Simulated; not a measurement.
**AlClF2: molecular dynamics**

The plan is to follow the molecule's vibrations and see whether its bonds hold. The start is relaxed first. Runs: 250 steps of 1 fs at constant energy (fourth-order Milne integrator), with velocities drawn for 3000 K; 250 steps of 2 fs at constant energy, with velocities drawn for 300 K.

All numbers below are computed with an electronic-structure code (RKS PBE0/def2-SVP).

## 1. The structure to begin with

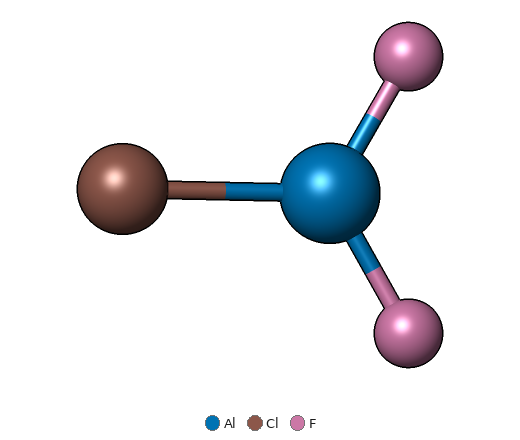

The starting structure, seen from a chosen angle (aluminium blue, chlorine brown, fluorine pink).

Structure file:

```xyz
4

Al    0.0000    0.0000    0.0000
Cl    0.0000    0.0000    2.2300
F     1.4635    0.0000   -0.8450
F    -1.4635    0.0000   -0.8450
```

## 2. Preparing the start

The input, input.yaml:

```yaml
crystal:
  periodic: [false, false, false]
  atoms:
    - { symbol: Al, position_ang: [0.0, 0.0, 0.0] }
    - { symbol: Cl, position_ang: [0.0, 0.0, 2.23] }
    - { symbol: F, position_ang: [1.4635, 0.0, -0.845] }
    - { symbol: F, position_ang: [-1.4635, 0.0, -0.845] }
basis:
  gaussian: { orbitals: def2-SVP }
hamiltonian:
  xc: pbe0
relax:
  f_tol: 0.02
  max_steps: 40
output:
  orbitals: {}
```

Run with:

```sh
$ dft run input.yaml --threads 1 --pin off --max-ram 2048MiB --backend cpu --events-out ev --progress --plain --runs-dir out
```

Standard output (excerpt; [...] marks lines left out):

```text
Warning: RAYON_NUM_THREADS=1 ignored (pool sized by the plan → 1); use --threads N
[...]
Functional definition: PBE0
[...]
612 factors; integrals over basis functions are off by at most 2.4e-4 eV
[...]
mean field -24536.09262449 eV, -901.6847727889 hartree, gradient 4.2e-6 eV, S^2 0.000000; 0 other end points of the search recorded, 0 dependent functions left out
[...]
reference -24536.09265105 eV, -901.6847737651 hartree; 24, 24 occupied and 40, 40 virtual orbitals, 612 factors
relax step   1: F+E_penalty+E_count = -24536.09262449 eV  Δ(F+E_penalty+E_count) = +0.000e0 eV  max|allowed force component| = 2.274e0 eV/Å  Δτ_max = 0.0000 Å  (27 SCF iters, accepted)
[...]
relax step   5: F+E_penalty+E_count = -24536.36268786 eV  Δ(F+E_penalty+E_count) = -1.128e-4 eV  max|allowed force component| = 2.815e-2 eV/Å  Δτ_max = 0.0032 Å  (23 SCF iters, accepted)
[...]
relax step   6: F+E_penalty+E_count = -24536.36269992 eV  Δ(F+E_penalty+E_count) = -1.205e-5 eV  max|allowed force component| = 7.102e-3 eV/Å  Δτ_max = 0.0007 Å  (20 SCF iters, accepted)
612 factors; integrals over basis functions are off by at most 2.4e-4 eV
[...]
mean field -24536.36269992 eV, -901.6946978780 hartree, gradient 6.4e-5 eV, S^2 0.000000; 1 other end points of the search recorded, 0 dependent functions left out
[...]
reference -24536.36272664 eV, -901.6946988600 hartree; 24, 24 occupied and 40, 40 virtual orbitals, 612 factors
Total energy: -24536.36272664 eV, -901.6946988600 hartree
Atom 0 at     0.000000     0.000000     0.036654 Å, force     0.000000     0.000000    -0.007102 eV/Å
Atom 1 at    -0.000000    -0.000000     2.103170 Å, force    -0.000000    -0.000000     0.000955 eV/Å
Atom 2 at     1.418353    -0.000000    -0.799912 Å, force    -0.002526    -0.000000     0.003074 eV/Å
Atom 3 at    -1.418353    -0.000000    -0.799912 Å, force     0.002526    -0.000000     0.003074 eV/Å
Dipole moment:    -0.000000    -0.000000     0.090612 e Å
```

Wall time 10 s (1 thread of Arm Neoverse V2, shared host); peak memory 0.12 GiB.

Step by step:

| step | energy from step 1 (eV) | largest force component (eV/Å) |
| --- | --- | --- |
| 1 | 0.0000 | 2.2742 |
| 2 | -0.2475 | 0.6412 |
| 3 | -0.2687 | 0.2276 |
| 4 | -0.2700 | 0.0775 |
| 5 | -0.2701 | 0.0282 |
| 6 | -0.2701 | 0.0071 |

Step 1 is the start.

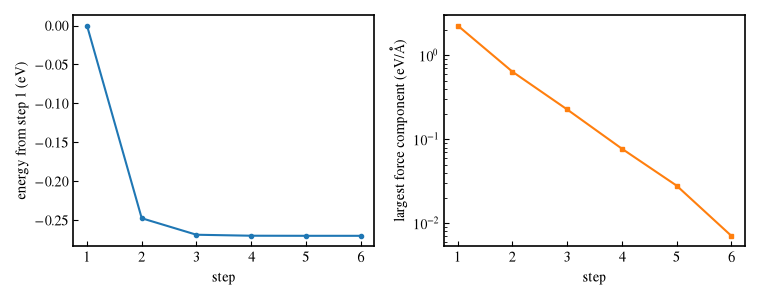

Energy and largest force along the relaxation.

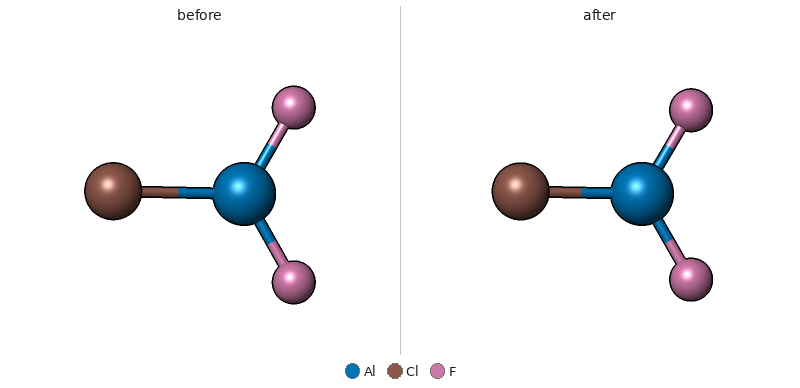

Before and after, at one scale.

After: Bond lengths: Al1–Cl2 2.067 Å, Al1–F3 1.647 Å, Al1–F4 1.647 Å. Angles: Cl2–Al1–F3 120.5°, Cl2–Al1–F4 120.5°, F3–Al1–F4 118.9°.

## 3. Run 1

250 steps of 1 fs at constant energy (fourth-order milne integrator), with velocities drawn for 3000 K, from the relaxed start.

The input, input.yaml:

```yaml
crystal:
  periodic: [false, false, false]
  atoms:
    - { symbol: Al, position_ang: [0.0, 0.0, 0.036654] }
    - { symbol: Cl, position_ang: [0.0, 0.0, 2.10317] }
    - { symbol: F, position_ang: [1.418353, 0.0, -0.799912] }
    - { symbol: F, position_ang: [-1.418353, 0.0, -0.799912] }
basis:
  gaussian: { orbitals: def2-SVP }
hamiltonian:
  xc: pbe0
md:
  timestep: 1.0
  n_steps: 250
  ensemble: nve_milne
  temperature: 3000.0
  initial_velocities: maxwell_boltzmann
  seed: 40125
```

Run with:

```sh
$ dft run input.yaml --threads 1 --pin off --max-ram 2048MiB --backend cpu --events-out ev --progress --plain --runs-dir out
```

Standard output (excerpt; [...] marks lines left out):

```text
Warning: RAYON_NUM_THREADS=1 ignored (pool sized by the plan → 1); use --threads N
[...]
[... 1 set-up line as earlier in the session ...]
[...]
610 factors; integrals over basis functions are off by at most 3.6e-4 eV
[...]
mean field -24536.36270282 eV, -901.6946979846 hartree, gradient 5.3e-5 eV, S^2 0.000000; 0 other end points of the search recorded, 0 dependent functions left out
[...]
reference -24536.36272954 eV, -901.6946989667 hartree; 24, 24 occupied and 40, 40 virtual orbitals, 610 factors
md step     0: t =     0.00 fs  T =  3000.0 K  F+E_penalty+E_count = -24536.36270282 eV  E_kin = 0.775560 eV  conserved = -24535.58714282 eV  (24 SCF iters)
[...]
md step    18: t =    18.00 fs  T =  1341.4 K  F+E_penalty+E_count = -24535.93399906 eV  E_kin = 0.346778 eV  conserved = -24535.58722074 eV  (29 SCF iters)
[...]
md step    36: t =    36.00 fs  T =   825.8 K  F+E_penalty+E_count = -24535.80071548 eV  E_kin = 0.213485 eV  conserved = -24535.58723002 eV  (29 SCF iters)
[...]
md step    54: t =    54.00 fs  T =   597.0 K  F+E_penalty+E_count = -24535.74156868 eV  E_kin = 0.154345 eV  conserved = -24535.58722416 eV  (29 SCF iters)
[...]
md step    72: t =    72.00 fs  T =  1330.2 K  F+E_penalty+E_count = -24535.93109987 eV  E_kin = 0.343879 eV  conserved = -24535.58722080 eV  (29 SCF iters)
md step    73: t =    73.00 fs  T =  1253.5 K  F+E_penalty+E_count = -24535.91128323 eV  E_kin = 0.324049 eV  conserved = -24535.58723393 eV  (29 SCF iters)
md step    74: t =    74.00 fs  T =  1225.8 K  F+E_penalty+E_count = -24535.90412529 eV  E_kin = 0.316894 eV  conserved = -24535.58723105 eV  (28 SCF iters)
```

## 4. The output, continued: dynamics from the start

The log, continued (excerpt; [...] marks lines left out):

```text
md step    75: t =    75.00 fs  T =  1245.6 K  F+E_penalty+E_count = -24535.90923102 eV  E_kin = 0.322011 eV  conserved = -24535.58721956 eV  (29 SCF iters)
[...]
md step    99: t =    99.00 fs  T =  1333.9 K  F+E_penalty+E_count = -24535.93204981 eV  E_kin = 0.344828 eV  conserved = -24535.58722183 eV  (29 SCF iters)
[...]
md step   123: t =   123.00 fs  T =  2292.6 K  F+E_penalty+E_count = -24536.17990336 eV  E_kin = 0.592681 eV  conserved = -24535.58722285 eV  (28 SCF iters)
[...]
md step   147: t =   147.00 fs  T =  1398.1 K  F+E_penalty+E_count = -24535.94864370 eV  E_kin = 0.361427 eV  conserved = -24535.58721660 eV  (30 SCF iters)
[...]
md step   169: t =   169.00 fs  T =  2026.2 K  F+E_penalty+E_count = -24536.11103808 eV  E_kin = 0.523821 eV  conserved = -24535.58721661 eV  (29 SCF iters)
md step   170: t =   170.00 fs  T =  1884.7 K  F+E_penalty+E_count = -24536.07444852 eV  E_kin = 0.487233 eV  conserved = -24535.58721529 eV  (29 SCF iters)
```

## 5. More of the same log: dynamics from the start

The log, continued (excerpt; [...] marks lines left out):

```text
md step   171: t =   171.00 fs  T =  1719.5 K  F+E_penalty+E_count = -24536.03175701 eV  E_kin = 0.444536 eV  conserved = -24535.58722135 eV  (29 SCF iters)
[...]
md step   191: t =   191.00 fs  T =  1465.5 K  F+E_penalty+E_count = -24535.96611072 eV  E_kin = 0.378864 eV  conserved = -24535.58724718 eV  (29 SCF iters)
[...]
md step   211: t =   211.00 fs  T =   730.6 K  F+E_penalty+E_count = -24535.77609522 eV  E_kin = 0.188876 eV  conserved = -24535.58721960 eV  (30 SCF iters)
[...]
md step   231: t =   231.00 fs  T =  2118.3 K  F+E_penalty+E_count = -24536.13485082 eV  E_kin = 0.547619 eV  conserved = -24535.58723144 eV  (29 SCF iters)
[...]
md step   249: t =   249.00 fs  T =  1465.2 K  F+E_penalty+E_count = -24535.96602030 eV  E_kin = 0.378793 eV  conserved = -24535.58722719 eV  (29 SCF iters)
[...]
md step   250: t =   250.00 fs  T =  1237.2 K  F+E_penalty+E_count = -24535.90706027 eV  E_kin = 0.319830 eV  conserved = -24535.58723070 eV  (25 SCF iters)
Total energy: -24535.90708666 eV, -901.6779543995 hartree
Atom 0 at    -0.070367    -0.064025     0.157773 Å, force     0.857918     0.349230    -6.047186 eV/Å
Atom 1 at     0.064115     0.041739     2.076842 Å, force    -0.001661     0.068324     3.506583 eV/Å
Atom 2 at     1.358720     0.033582    -0.808108 Å, force    -1.453109    -0.245302     1.319613 eV/Å
Atom 3 at    -1.378420    -0.020537    -0.914603 Å, force     0.596852    -0.172252     1.220990 eV/Å
Dipole moment:    -0.112794    -0.107822     0.443034 e Å
```

It took 6.4 min on 1 thread of Arm Neoverse V2, shared host; peak memory 0.11 GiB.

## 6. Frames and traces

One step in 13; energies are changes from step 0:

| time (fs) | T (K) | potential energy change (meV/atom) | total energy change (meV/atom) |
| --- | --- | --- | --- |
| 0.0 | 3000 | 0.0 | 0.00 |
| 13.0 | 817 | 141.1 | -0.02 |
| 26.0 | 1690 | 84.6 | -0.02 |
| 39.0 | 1514 | 96.0 | -0.02 |
| 52.0 | 516 | 160.5 | -0.02 |
| 65.0 | 2559 | 28.5 | -0.02 |
| 78.0 | 1519 | 95.7 | -0.02 |
| 91.0 | 926 | 134.0 | -0.02 |
| 104.0 | 2286 | 46.2 | -0.02 |
| 117.0 | 1090 | 123.4 | -0.03 |
| 130.0 | 1271 | 111.7 | -0.02 |
| 143.0 | 1779 | 78.9 | -0.02 |
| 156.0 | 489 | 162.3 | -0.02 |
| 169.0 | 2026 | 62.9 | -0.02 |
| 182.0 | 1893 | 71.5 | -0.02 |
| 195.0 | 1322 | 108.5 | -0.02 |
| 208.0 | 1405 | 103.0 | -0.02 |
| 221.0 | 965 | 131.5 | -0.02 |
| 234.0 | 1449 | 100.2 | -0.02 |
| 247.0 | 1948 | 68.0 | -0.02 |
| 250.0 | 1237 | 113.9 | -0.02 |

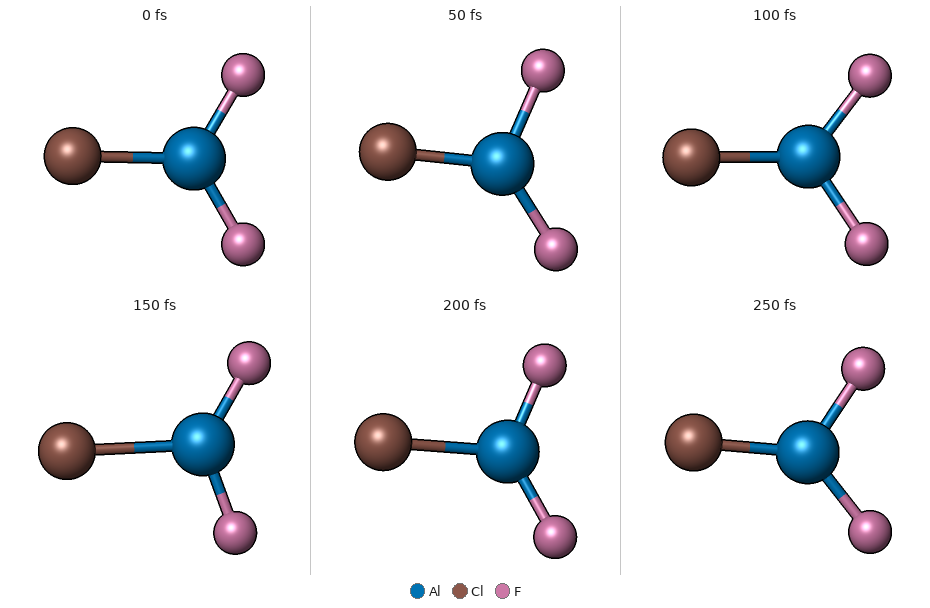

Six frames of the run, seen from a chosen angle. Sticks join atoms within a bonding distance in each frame.

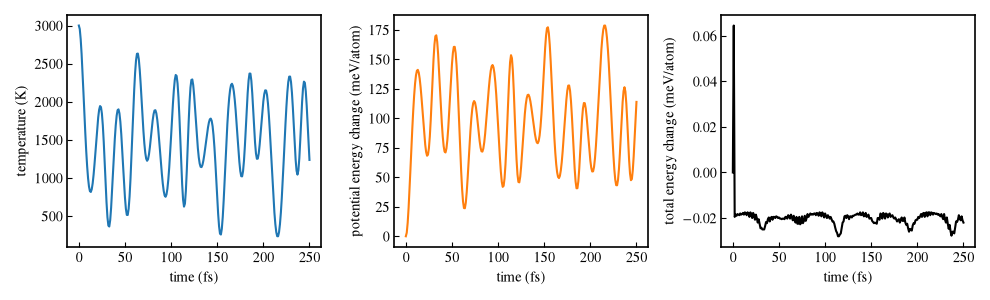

Traces against time; each panel has its own scale.

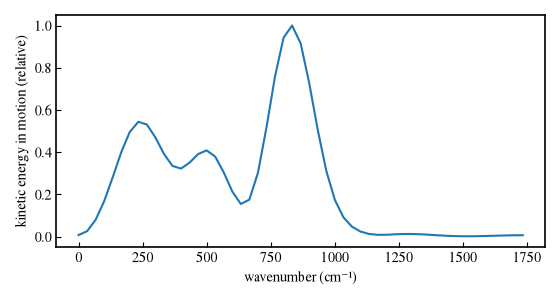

Power spectrum of the mass-weighted velocities; a run of 250 fs resolves no finer than about 270 cm⁻¹.

Maxima of the velocity power spectrum (cm⁻¹, relative height; resolution about 270 cm⁻¹): 230 (54), 500 (41), 830 (100).

(Part 1 of 2 ends here.)
